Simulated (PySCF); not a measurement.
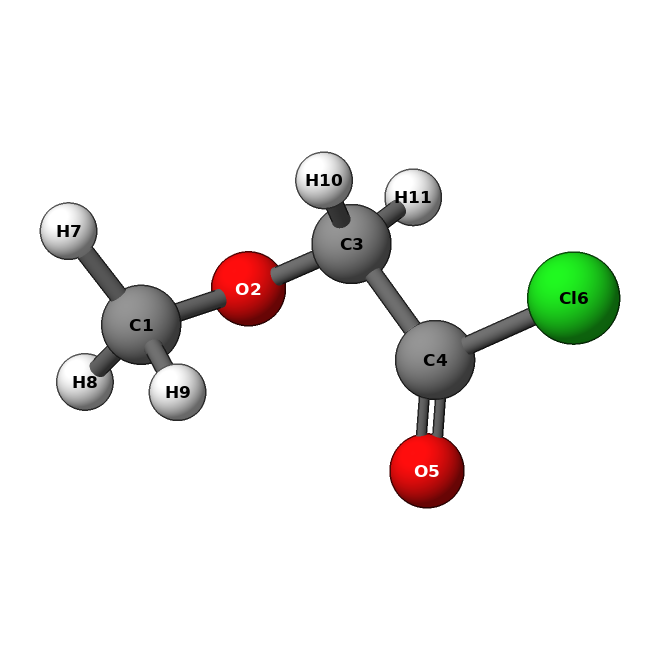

The questions are on isotropic NMR shieldings of the O atoms. Geometry: a distorted geometry made from a computed GFN2-xTB structure, not a minimum. Method: GIAO PBE0/pcSseg-1 NMR shielding, non-relativistic, gas phase (PySCF 2.14.0).

List the isotropic NMR shieldings of the O atoms.

```tsv
atom	σ (ppm)
O2	268.4
O5	−256.4
```

Run time: the PBE0/pcSseg-1 NMR shielding run behind this (11 atoms in its input) took 9.2 s of wall time on one thread of Arm Neoverse V2, with a peak memory of 0.63 GiB. The host was shared with other jobs, which can slow a run.
